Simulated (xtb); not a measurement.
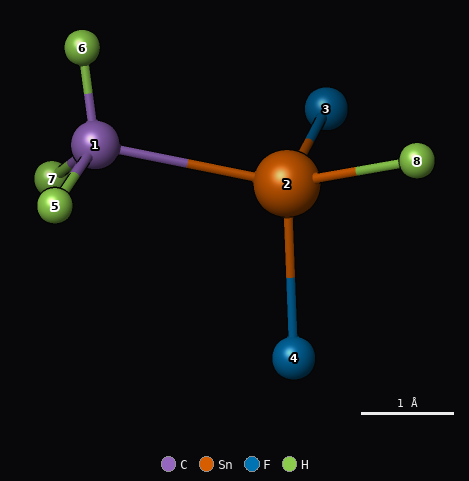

Fig. 1: The starting structure (ball-and-stick view, seen at a tilt; atoms are numbered from 1 in the order of the input). Sticks mark near contacts. Bond lengths as drawn: C–H 1.08 to 1.35 Å, C–Sn 2.17 Å, F–Sn 1.96 Å and H–Sn 1.71 Å.

## Run report: CH4F2Sn, geometry relaxation (part 1 of 3)

CH4F2Sn, computed with GFN0-xTB (xtb 6.7.1).

Input (struc.xyz):
```
8

C     -0.24158     1.12445    -0.14905
Sn     0.44647    -0.84391     0.44635
F      2.31024    -0.58356     0.99659
F      0.62955    -1.84165    -1.23053
H     -1.47250     1.02882    -0.70616
H     -0.24853     1.78224     0.71198
H      0.49594     1.44712    -0.88098
H     -0.10419    -2.03672     1.53601
```

File xcontrol:
```
$opt
   microcycle=50
$end
```

Launch command:
```bash
xtb --gfn 0 --pop -v --opt normal --input xcontrol -- struc.xyz | tee struc.out
```

Log:
```
* xtb version 6.7.1
$$$$$$$$$$$$$$$$$$$$$$$$$$$$$$$$$$$$$$$$$$$$$$$$$$$$$$$$$$$$$$$$$$$$$$$$
 CONSTRAINTS & SCANS: DEBUG SECTION
$$$$$$$$$$$$$$$$$$$$$$$$$$$$$$$$$$$$$$$$$$$$$$$$$$$$$$$$$$$$$$$$$$$$$$$$
   ID    Z sym.   atoms
    1    6 C      1
    2   50 Sn     2
    3    9 F      3, 4
    4    1 H      5-8
$$$$$$$$$$$$$$$$$$$$$$$$$$$$$$$$$$$$$$$$$$$$$$$$$$$$$$$$$$$$$$$$$$$$$$$$

           -------------------------------------------------
          |                Calculation Setup                |
           -------------------------------------------------

          program call               : xtb --gfn 0 --pop -v --opt normal --input xcontrol -- struc.xyz
          coordinate file            : struc.xyz
          xtbhome directory          : .
          path for xtb               : [file]
          xcontrol input file        : xcontrol
          omp threads                :                     1

           -------------------------------------------------
          |                 G F N 0 - x T B                 |
           -------------------------------------------------

      * Hamiltonian:
        H0-scaling (s, p, d)           2.000000    2.486800    2.270000
        zeta-weighting                 1.000000
      * Dispersion:
        s8                             2.850000
        a1                             0.800000
        a2                             4.600000
        s9                             0.000000
      * Repulsion:
        kExp                           1.500000
        rExp                           1.000000
      * Coulomb:
        alpha                          0.000000
        third order                    atomic
        anisotropic                    false
      * Polar bond correction:
        rad-shift                      0.053700
        strength                      -0.012900
        en-exp                         3.484700
        en-scale                       0.509700

          ...................................................
          :                      SETUP                      :
          :.................................................:
          :  # basis functions                  30          :
          :  # atomic orbitals                  29          :
          :  # shells                           17          :
          :  # electrons                        26          :
          :  electronic temp.          300.0000000     K    :
          :  accuracy                    1.0000000          :
          :  -> integral cutoff          0.2500000E+02      :
          :  -> integral neglect         0.1000000E-07      :
          ...................................................
  Checking positiv definite overlap ...  done.

         #    Occupation            Energy/Eh            Energy/eV
      -------------------------------------------------------------
         1        2.0000           -0.8958128             -24.3763
       ...           ...                  ...                  ...
         7        2.0000           -0.4938536             -13.4384
         8        2.0000           -0.4531233             -12.3301
         9        2.0000           -0.4521347             -12.3032
        10        2.0000           -0.4420896             -12.0299
        11        2.0000           -0.4419614             -12.0264
        12        2.0000           -0.4412177             -12.0061
        13        2.0000           -0.4378869             -11.9155 (HOMO)
        14                         -0.2412670              -6.5652 (LUMO)
        15                         -0.1757504              -4.7824
        16                         -0.1696762              -4.6171
        17                         -0.1508133              -4.1038
        18                         -0.1213969              -3.3034
       ...                                ...                  ...
        29                          0.8862403              24.1158
      -------------------------------------------------------------
                  HL-Gap            0.1966198 Eh            5.3503 eV
             Fermi-level            0.0000000 Eh            0.0000 eV

 EHT (total)                   0 d,  0 h,  0 min,  0.001 sec
 EHT setup                      ...        0 min,  0.000 sec (  3.101%)
 Coordination number            ...        0 min,  0.000 sec (  1.532%)
 EEQ model density              ...        0 min,  0.000 sec (  1.543%)
 D4 Dispersion                  ...        0 min,  0.000 sec (  6.136%)
 Integral evaluation            ...        0 min,  0.000 sec ( 27.059%)
 Cholesky factorization         ...        0 min,  0.000 sec (  1.356%)
 Zeroth order Hamiltonian       ...        0 min,  0.000 sec ( 11.761%)
 Gradient calculation           ...        0 min,  0.001 sec ( 42.061%)

         :::::::::::::::::::::::::::::::::::::::::::::::::::::
         ::                     SUMMARY                     ::
         :::::::::::::::::::::::::::::::::::::::::::::::::::::
         :: total energy             -14.441438872163 Eh    ::
         :: gradient norm              0.095649584056 Eh/a0 ::
         :: HOMO-LUMO gap              5.350298174258 eV    ::
         ::.................................................::
         :: HOMO orbital eigv.       -11.915508020535 eV    ::
         :: LUMO orbital eigv.        -6.565209846277 eV    ::
         ::.................................................::
         :: H0 energy                -14.407055264602 Eh    ::
         :: repulsion energy           0.058978760688 Eh    ::
         :: electrostat energy        -0.091868438821 Eh    ::
         :: -> Gsolv                   0.000000000000 Eh    ::
         ::    -> Gsasa                0.000000000000 Eh    ::
         ::    -> Gshift               0.000000000000 Eh    ::
         :: dispersion energy         -0.001493929427 Eh    ::
         :: short-range corr.         -0.000000000000 Eh    ::
         :: add. restraining           0.000000000000 Eh    ::
         :: total charge              -0.000000000000 e     ::
         ::.................................................::
         :: atomisation energy         1.307612661840 Eh    ::
         :::::::::::::::::::::::::::::::::::::::::::::::::::::

      -----------------------------------------------------------
     |                   =====================                   |
     |                        A N C O P T                        |
     |                   =====================                   |
     |               Approximate Normal Coordinate               |
     |                Rational Function Optimizer                |
      -----------------------------------------------------------
      -----------------------------------------------------------
     |                   =====================                   |
     |                        A N C O P T                        |
     |                   =====================                   |
     |               Approximate Normal Coordinate               |
     |                Rational Function Optimizer                |
      -----------------------------------------------------------

          ...................................................
          :                      SETUP                      :
          :.................................................:
          :   optimization level            normal          :
          :   max. optcycles                   200          :
          :   ANC micro-cycles                  50          :
          :   degrees of freedom                18          :
          :.................................................:
          :   RF solver                   davidson          :
          :   write xtbopt.log                true          :
          :   linear?                        false          :
          :   energy convergence         0.5000000E-05 Eh   :
          :   grad. convergence          0.1000000E-02 Eh/α :
          :   maxmium RF displ.          1.0000000          :
          :   Hlow (freq-cutoff)         0.1000000E-01      :
          :   Hmax (freq-cutoff)         5.0000000          :
          :   S6 in model hess.         20.0000000          :
          ...................................................

generating ANC from exact Hessian ...
Using Lindh-Hessian (1995)
 Shifting diagonal of input Hessian by    9.6497043197089592E-003
 Lowest  eigenvalues of input Hessian
    0.000000    0.000000    0.000000    0.000000    0.000000    0.000000
    0.010000    0.011189    0.011687    0.013515    0.013824    0.014858
    0.017468    0.019748    0.034303    0.049848    0.091540    0.137797
 Highest eigenvalues
    0.222875    0.360813    0.424082    0.499304    0.830268    1.053650

........................................................................
.............................. CYCLE    1 ..............................
........................................................................
     Diagonalization            ...        0 min,  0.000 sec
 * total energy  :   -14.4414389 Eh     change        0.0000000E+00 Eh
   gradient norm :     0.0956495 Eh/α   predicted     0.0000000E+00 (   0.00%)
   displ. norm   :     0.4505386 α      lambda       -0.3377027E-01
   maximum displ.:     0.3396195 α      in ANC's #11, #14, #13, ...

........................................................................
.............................. CYCLE    2 ..............................
........................................................................
     Diagonalization            ...        0 min,  0.000 sec
 * total energy  :   -14.4676976 Eh     change       -0.2625871E-01 Eh
   gradient norm :     0.0602735 Eh/α   predicted    -0.2031258E-01 ( -22.64%)
   displ. norm   :     0.4140893 α      lambda       -0.1975209E-01
   maximum displ.:     0.2238763 α      in ANC's #14, #11, #15, ...

........................................................................
.............................. CYCLE    3 ..............................
........................................................................
     Diagonalization            ...        0 min,  0.000 sec
 * total energy  :   -14.4573720 Eh     change        0.1032555E-01 Eh
   gradient norm :     0.2010933 Eh/α   predicted    -0.1156949E-01 (-212.05%)
   displ. norm   :     0.2393728 α      lambda       -0.4337339E-01
   maximum displ.:     0.1710951 α      in ANC's #14, #11, #13, ...

........................................................................
.............................. CYCLE    4 ..............................
........................................................................
     Diagonalization            ...        0 min,  0.000 sec
 * total energy  :   -14.4728950 Eh     change       -0.1552295E-01 Eh
   gradient norm :     0.0253672 Eh/α   predicted    -0.2292933E-01 (  47.71%)
   displ. norm   :     0.3315223 α      lambda       -0.3060766E-02
   maximum displ.:     0.1938887 α      in ANC's #6, #8, #4, ...

........................................................................
.............................. CYCLE    5 ..............................
........................................................................
     Diagonalization            ...        0 min,  0.000 sec
 * total energy  :   -14.4735787 Eh     change       -0.6837499E-03 Eh
   gradient norm :     0.0196244 Eh/α   predicted    -0.1698581E-02 ( 148.42%)
   displ. norm   :     0.2288385 α      lambda       -0.2317862E-02
   maximum displ.:     0.1313564 α      in ANC's #7, #8, #9, ...

........................................................................
.............................. CYCLE    6 ..............................
........................................................................
     Diagonalization            ...        0 min,  0.000 sec
 * total energy  :   -14.4746507 Eh     change       -0.1071990E-02 Eh
   gradient norm :     0.0066560 Eh/α   predicted    -0.1219620E-02 (  13.77%)
   displ. norm   :     0.1206665 α      lambda       -0.3753113E-03
   maximum displ.:     0.0863065 α      in ANC's #8, #3, #9, ...

........................................................................
.............................. CYCLE    7 ..............................
........................................................................
     Diagonalization            ...        0 min,  0.000 sec
 * total energy  :   -14.4747243 Eh     change       -0.7352932E-04 Eh
   gradient norm :     0.0039043 Eh/α   predicted    -0.1903865E-03 ( 158.93%)
   displ. norm   :     0.0630800 α      lambda       -0.1703476E-03
   maximum displ.:     0.0314410 α      in ANC's #6, #8, #9, ...

........................................................................
.............................. CYCLE    8 ..............................
........................................................................
     Diagonalization            ...        0 min,  0.000 sec
 * total energy  :   -14.4747863 Eh     change       -0.6206317E-04 Eh
   gradient norm :     0.0025581 Eh/α   predicted    -0.8551348E-04 (  37.78%)
   displ. norm   :     0.0451989 α      lambda       -0.4925475E-04
   maximum displ.:     0.0256375 α      in ANC's #6, #7, #8, ...

........................................................................
.............................. CYCLE    9 ..............................
........................................................................
     Diagonalization            ...        0 min,  0.000 sec
 * total energy  :   -14.4748032 Eh     change       -0.1692807E-04 Eh
   gradient norm :     0.0013213 Eh/α   predicted    -0.2467617E-04 (  45.77%)
   displ. norm   :     0.0247869 α      lambda       -0.9584185E-05
   maximum displ.:     0.0125037 α      in ANC's #2, #7, #3, ...
```

Timing: the xtb run behind this (8 atoms in its input) took 0.04 s of wall time on one thread of Intel Xeon 6975P-C (Granite Rapids). The host was shared, so the time is rough.
